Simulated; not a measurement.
## GW calculation, with input and output: KF

System: KF (Fm-3m, 2 atoms in the cell).
Method: DFT, PBE, plane waves, PAW, no spin polarisation.

The structure was built on a prototype by a generator. The geometry comes from this level: r2SCAN. It belongs to a series of runs on one base structure; here: G0W0 settings. Figures and captions count atoms from 1; the log counts them from 0 in places.

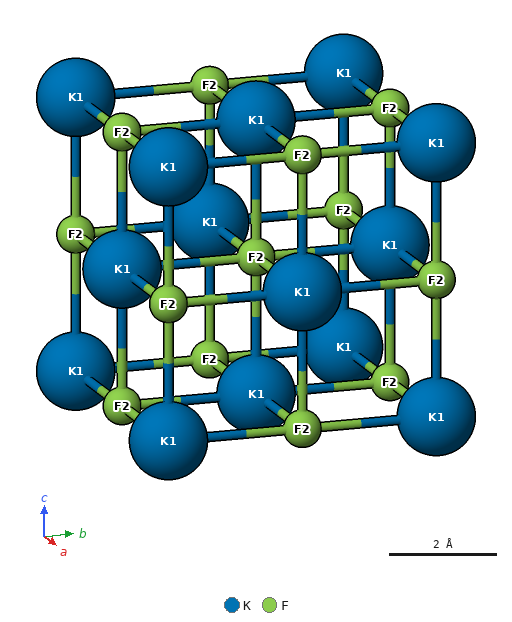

*The structure (ball-and-stick view of the cell 4 times as large as that of the calculation, set on its symmetry axes, seen slightly off an axis; atoms are numbered from 1 in the order of the input).*

### The input
```yaml
crystal:
  lattice:
    - [0.0, 2.6589605792, 2.6589605792]
    - [2.6589605792, 0.0, 2.6589605792]
    - [2.6589605792, 2.6589605792, 0.0]
  atoms:
    - { symbol: K, position: [0.0, 0.0, 0.0] }
    - { symbol: F, position: [0.5, 0.5, 0.5] }
kpoints:
  mp_grid: { grid: [4, 4, 4] }
hamiltonian:
  xc: pbe
scf:
  occupations: { method: fixed }
gw:
  n_empty_bands: 60
  ecut_chi: 80
  qp_bands: [v1, c1]
  qp_kpoints: band_edges
  screening: { model: godby_needs }
```

Machine: 4 threads of Arm Neoverse N1, 98 GiB of memory available, shared host.

Launch command:
```bash
dft run input.yaml --threads 4 --pin off --max-ram 3686MiB --backend cpu --events-out ev --progress --plain --runs-dir out
```

### What the program printed
```
Engine: dft, aarch64-unknown-linux-gnu
Pseudopotentials: kind: paw
Pseudopotential: K, paw, valence charge 9, recommended cutoff 420 eV (normal), K.paw
Pseudopotential: F, paw, valence charge 7, recommended cutoff 420 eV (normal), F.paw
Functional definition: PBE
  parameter kappa = 0.804
  parameter beta = 0.06672455060314922
  exchange = pbe_x(kappa = kappa, mu = beta*pi^2/3)
  correlation = pbe_c(beta = beta)
Crystal: 2 atoms, lattice volume = 37.598 Å³
Basis set: ecut = 420 eV, 725 PW (Γ)
Bands: 12, of which v1, the nominal top of the filled ones, is band 8 counted from 1 (7 counted from 0)
Symmetry: 48 space group operations
Space group: Fm-3m (ITA 225), of the structure as read, at distance tolerance 3.4e-5 Å
k-points: 8 of 64
Non-local potential: K, projectors of the file, l = 0: 3, l = 1: 2, l = 2: 2
Non-local potential: F, projectors of the file, l = 0: 2, l = 1: 2, l = 2: 1
PAW form: soft (Blöchl's): semilocal exchange-correlation on the pseudo side does not see the compensation charge
PAW one-centre angular grid: K, 110 points (default); XC on 64 Gauss nodes
PAW one-centre angular grid: F, 110 points (default); XC on 64 Gauss nodes
Initial density: superposition of atomic densities (neutral atoms: chi_scale 0, normalization atom), corrected by the library's trained network
Initial wavefunctions: pseudopotential atomic-orbital guess
Functional: x = pbe(κ = 0.804, μ = 0.2195149727645171), c = pbe(β = 0.06672455060314922)
SCF iter   1: F=—  HF=-2348.790713 eV  |F-HF|=—  |Δ(HF+E_count)|=         —  Δρ=6.23e-4  dr2=7.10e-5  ethr=1.77e-3  ⟨swp⟩=4.1  Hψ=511  notcnv=0  defer=11
preconditioner: auto → none  [insulator: Δε(μ)=6.256 eV  Ē_g=17.643 eV  n_scr=14 (ndim 8)  ℏωp=22.7 eV  f_vac=0.119  ε∞_Penn≈2.6]
SCF iter   2: F=—  HF=-2348.790604 eV  |F-HF|=—  |Δ(HF+E_count)|=   1.09e-4  Δρ=9.86e-4  dr2=2.79e-4  ethr=4.44e-7  ⟨swp⟩=2.2  Hψ=246  notcnv=0  defer=14
SCF iter   3: F=—  HF=-2348.790561 eV  |F-HF|=—  |Δ(HF+E_count)|=   4.39e-5  Δρ=4.10e-4  dr2=5.40e-5  ethr=4.44e-7  ⟨swp⟩=2.0  Hψ=154  notcnv=0  defer=14
SCF iter   4: F=—  HF=-2348.790589 eV  |F-HF|=—  |Δ(HF+E_count)|=   2.80e-5  Δρ=1.70e-4  dr2=7.57e-6  ethr=3.38e-7  ⟨swp⟩=2.0  Hψ=166  notcnv=0  defer=14
SCF iter   5: F=—  HF=-2348.790588 eV  |F-HF|=—  |Δ(HF+E_count)|=   4.54e-7  Δρ=9.91e-5  dr2=2.81e-6  ethr=4.73e-8  ⟨swp⟩=1.0  Hψ=96  notcnv=0  defer=14
SCF iter   6: F=—  HF=-2348.790588 eV  |F-HF|=—  |Δ(HF+E_count)|=   5.33e-7  Δρ=4.27e-5  dr2=5.43e-7  ethr=1.76e-8  ⟨swp⟩=2.0  Hψ=115  notcnv=0  defer=14
SCF iter   7: F=-2348.790587 eV  HF=-2348.790587 eV  |F-HF|=1.99e-8  |Δ(HF+E_count)|=   1.25e-7  Δρ=9.00e-6  dr2=2.37e-8  ethr=6.25e-10  ⟨swp⟩=4.5  Hψ=484  notcnv=0
SCF 1 converged in 7 iterations: F = -2348.790587 eV  dr2 = 2.37e-8
  greatest PAW one-centre occupation: 0.988 electrons in one spin orbital (limit 2), on the K atom at site 0 (counted from 0), in its partial waves of l = 0
NSCF: frozen V_eff on 8 k-points
G₀W₀ screening: q 1/8
G₀W₀ screening: q 2/8 (q-point 5)
G₀W₀ screening: q 3/8 (q-point 6)
G₀W₀ screening: q 4/8 (q-point 2)
G₀W₀ screening: q 5/8 (q-point 4)
G₀W₀ screening: q 6/8 (q-point 8)
G₀W₀ screening: q 7/8 (q-point 3)
G₀W₀ screening: q 8/8 (q-point 7)
G₀W₀ self-energy: k 1/8
G₀W₀ self-energy: k 2/8
G₀W₀ self-energy: k 3/8
G₀W₀ self-energy: k 4/8
G₀W₀ self-energy: k 5/8
G₀W₀ self-energy: k 6/8
G₀W₀ self-energy: k 7/8
G₀W₀ self-energy: k 8/8
NSCF: frozen V_eff on 1 k-points
SCF converged after 7 iterations
Free energy (F): -2348.790587 eV
Harris-Foulkes:  -2348.790587 eV  (|F-HF|=1.99e-8)
Internal energy: -2348.790587 eV  (E = F + TS)
E sigma→0 (E₀):  -2348.790587 eV
Fermi energy:    1.563040 eV
--- Per-component energies (eV) ---
  E_band       = -123.238994
  E_kinetic    = 462.542738
  E_local      = -1103.577209  (includes V_loc(G=0)·N_el)
  E_nonlocal   = 85.982762
  E_hartree    = 397.869492
  E_xc         = -216.530441
  E_vxc        = -269.175478  (∫ρ·V_xc dr)
  E_paw        = -982.228397  (= ΣΔE_a)
  E_vpaw       = -94.748186  (= ΣTr[D̂ρ^β])
  E_aug_tail   = 0.002077  (compensation charges beyond the density's cutoff)
  E_ewald      = -992.851610
  E_smearing   = -0.000000  (= −TS)
  E_closure    = 0.000000  (closes the sum)
  Σ components = -2348.790587   (vs F -2348.790587, Δ=0.00e0)
--- Band table (eV; the first three rows and the last of 8) ---
  k-point 0: bands = ["-24.5205", "-17.0978", "-7.7602", "-7.7602", "-7.7602", "1.5630", "1.5630", "1.5630", "7.8218", "12.2790", "12.2790", "12.2790"]
  k-point 1: bands = ["-24.4703", "-17.1450", "-7.9028", "-7.7790", "-7.7790", "1.1187", "1.3793", "1.3793", "9.3469", "11.7012", "13.0038", "13.0038"]
  k-point 2: bands = ["-24.4191", "-17.1933", "-8.0427", "-7.7975", "-7.7975", "0.7574", "1.2033", "1.2033", "10.7018", "12.2812", "13.6666", "13.6666"]
  k-point 7: bands = ["-24.3941", "-17.1451", "-8.1643", "-8.1643", "-7.8495", "1.1486", "1.4051", "1.4051", "11.3500", "11.3500", "12.8350", "15.0054"]
--- G₀W₀: ω_p = 24.2234 eV, 64 q-points, 60 empty bands' worth ---
  eigenvalues of the whole cell's RPA ε∞ on this k-mesh (on a slab, of 1 + 4πα/V) = 1.9148, 1.9148, 1.9148; static W/v taken at q = 0 is 0.522244
  GN-PPA: 19604/230869 pairs with Re ω̃² < 0 across q-mesh
  gw.qp_kpoints: band_edges: 8 of 8 stored k-points solved, in 1 pass; an edge of the gap read off the rows below is read off those points alone
    ik  band        ε_KS         Σx   Σc(E_QP)       V_xc       Z   E_QP_lin       E_QP  E_QP is
     0     8      1.5630   -30.8299     5.4117   -23.0283  0.8132    -0.8588    -0.8269  root
     0     9      7.8218    -4.9214    -2.9855    -8.9613  0.8994     8.8797     8.8762  root
     1     8      1.3793   -30.3471     5.3726   -22.5448  0.8124    -1.0802    -1.0504  root
     1     9      9.3469    -6.3403    -2.8671   -10.4940  0.8916    10.6385    10.6334  root
     2     8      1.2033   -29.9172     5.3441   -22.1070  0.8114    -1.2919    -1.2627  root
     2     9     10.7018    -7.3176    -2.8068   -12.0697  0.8841    12.6590    12.6470  root
     3     8      1.5166   -30.6730     5.3722   -22.8974  0.8139    -0.9186    -0.8868  root
     3     9      9.6404    -5.7890    -2.9904   -10.0982  0.8933    10.9645    10.9593  root
     4     8      1.3586   -30.3028     5.3468   -22.5188  0.8130    -1.1090    -1.0786  root
     4     9     10.7036    -5.2616    -3.0112   -10.1959  0.8927    12.6392    12.6267  root
     5     8      1.4350   -30.3518     5.2968   -22.6308  0.8150    -1.0208    -0.9892  root
     5     9     10.7727    -6.3864    -2.9486   -10.9166  0.8884    12.3620    12.3543  root
     6     8      1.5101   -30.6806     5.3527   -22.9203  0.8143    -0.9290    -0.8975  root
     6     9      9.7898    -3.9432    -3.0393    -8.7579  0.8993    11.5759    11.5653  root
     7     8      1.4051   -30.2683     5.2567   -22.5768  0.8158    -1.0621    -1.0297  root
     7     9     11.3500    -5.4130    -3.0684   -10.4461  0.8909    13.3282    13.3147  root
```

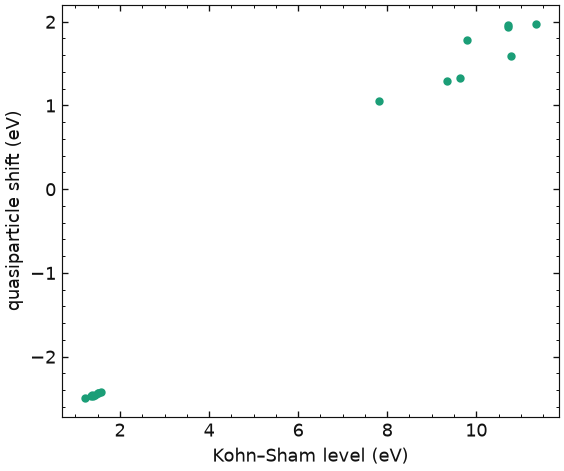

*Quasiparticle corrections (linearised) against the Kohn–Sham levels, for the bands and k-points computed.*

On this mesh the gap goes from 6.26 to 9.70 eV.

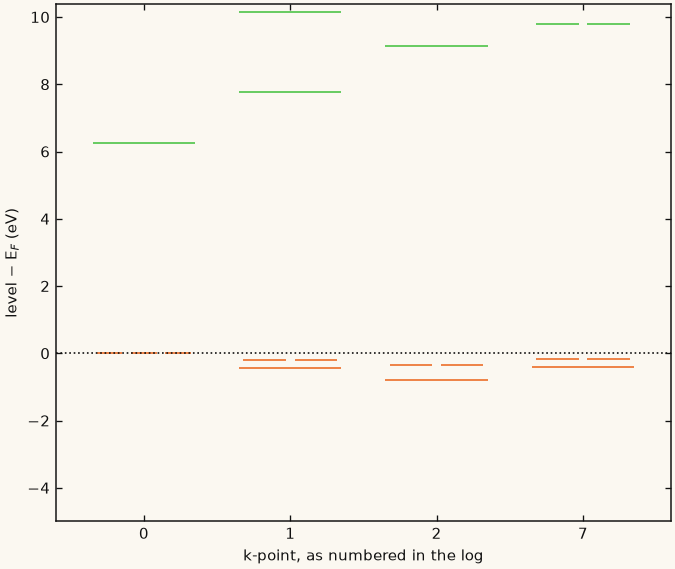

*Kohn–Sham levels near the Fermi level (dotted) at the few k-points that the log prints; levels within 0.02 eV of each other stand side by side.*

Among these points the highest filled and lowest empty levels are 6.26 eV apart, which is the gap on the mesh.

### Results in brief

- outcome: converged
- space group (tolerance 0.01 Å): Fm-3m (225)
- electrons treated: 16
- free energy: −2348.7906 eV
- Fermi energy: 1.563 eV
- gap on the k-point mesh: 6.26 eV
- quasiparticle gap on the mesh: 9.70 eV
- wall time: 2.7 s (CPU time 8 s)
- peak memory: 0.28 GiB

### Remarks

Settings chosen away from the usual ones: G0W0 settings. The GW levels are not extrapolated in basis or mesh.
